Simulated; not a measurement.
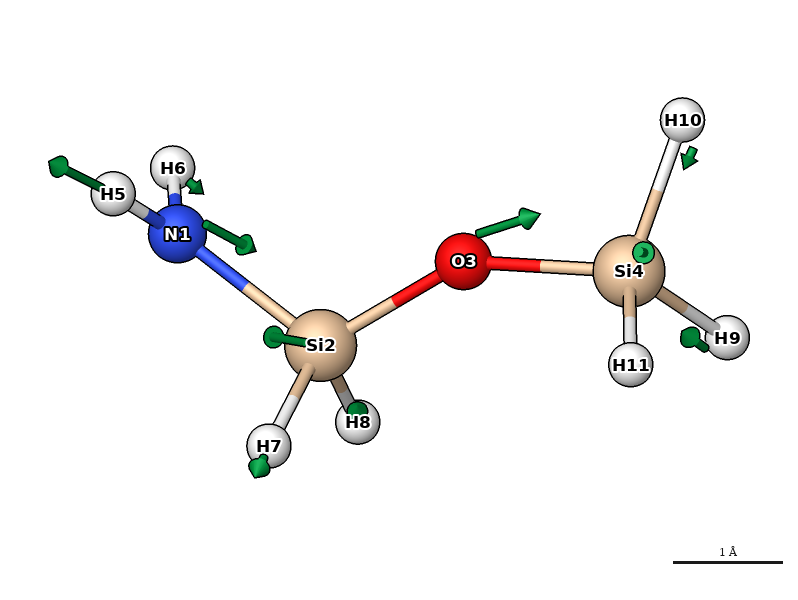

Arrows show the forces on the atoms, 0.5 Å of arrow for 1 eV/Å; forces under a tenth of the largest aren't drawn. Level of theory: r2SCAN-D4/def2-TZVPP.

On which atom is the force largest, and how large is it?

Answer. On Si2: 1.94 eV/Å.

Along which bond is the force strongest?

Answer. N1–H5, now 0.974 Å: the forces push its atoms apart, so a first step downhill lengthens it.

List the force components in the frame of the picture (x right, y up, z towards the viewer), in eV/Å.

```csv
atom,Fx,Fy,Fz
N1,0.95,−0.51,−0.96
Si2,−0.77,0.14,−1.77
O3,1.17,0.38,0.77
Si4,0.14,−0.04,−1.18
H5,−0.99,0.50,1.37
H6,0.30,−0.26,−0.07
H7,−0.17,−0.39,0.55
H8,−0.01,0.18,0.52
H9,−0.44,0.32,0.79
H10,−0.19,−0.43,0.03
H11,0.01,0.11,−0.04
```

Run time: the r2SCAN-D4/def2-TZVPP run behind this (11 atoms in its input) took 4 s of wall time on 8 threads (processor not recorded). The program was a development build.
